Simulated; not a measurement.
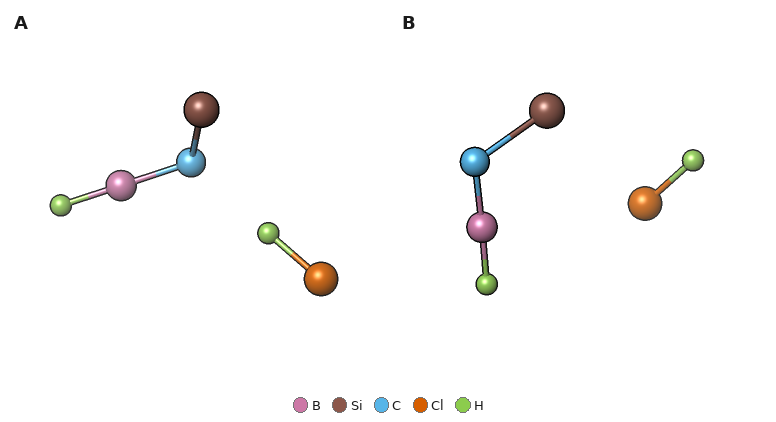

2 stationary structures of one formula. Geometries: PBE-D4/def2-SVP. Electronic energies: PBE-D4/def2-SVP, without zero-point energy. No frequency run is at hand to confirm each as a minimum.

**Rank them by energy, lowest first.**

A is lowest (C1); B lies 2.3 kcal/mol above it (C1).

Run times: of two timed runs behind this (inputs of 6 atoms), the shorter took 49 s of wall time and the longer 1.9 min, on 2 threads of Intel Xeon Platinum 8175M. The hosts were shared, and the program was a development build.
